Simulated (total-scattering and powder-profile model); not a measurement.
# Reading crystallite size from peak widths: CoHOF

CoHOF, hexagonal, space group P6₃mc (No. 186); a = 3.178 Å and c = 9.335 Å. The lines were simulated for Cu Kα₁ and Kα₂ radiation with everything equal but the crystallites: large ones, ones of 100 nm and 8 nm, and ones with a microstrain of 0.4 %. The left panel shows the shape that the simulation gives one line, without its neighbours; the right one shows the widths of all lines. All widths are those of the Kα₁ line alone; the Kα₂ line beside it widens the peak that is measured.

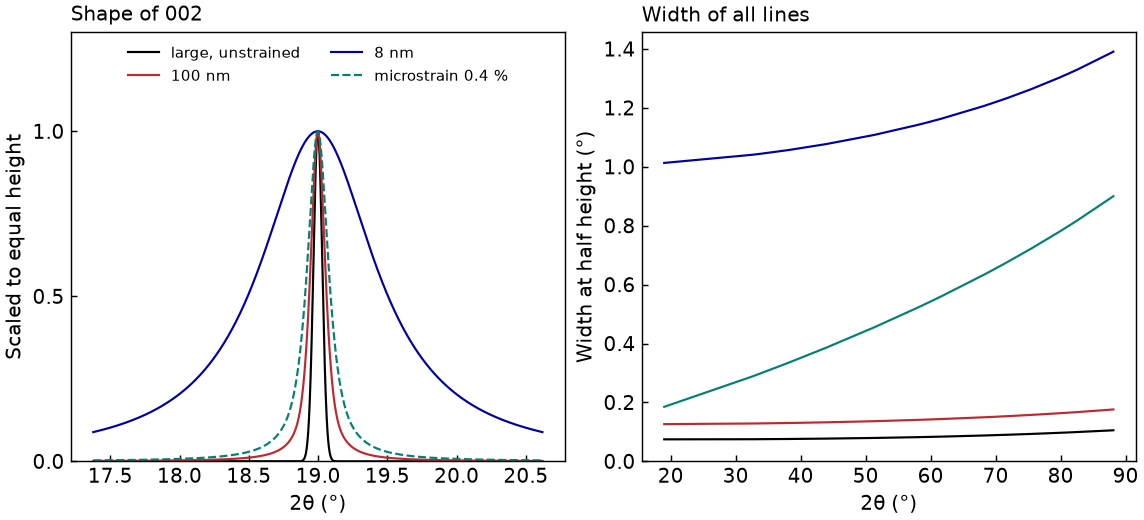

(002) at 19.0° is 0.075° wide for large, unstrained crystallites, which is the instrument's share, and 1.013° for crystallites of 8 nm. Scherrer's formula D = 0.9λ/(β cos θ), with the difference of 0.938° as β, gives 8.6 nm, close to the 8 nm put in. Microstrain, a spread of the lattice constants, broadens lines by 4ε tan θ and so acts most at high angles (0.185° to 0.900° wide over this range at 0.4 %), while the size broadens them by 1/cos θ, nearly evenly at low angles. That difference tells the two apart. The structure is taken as given: this run doesn't tell whether it is the form that the compound takes at room conditions.
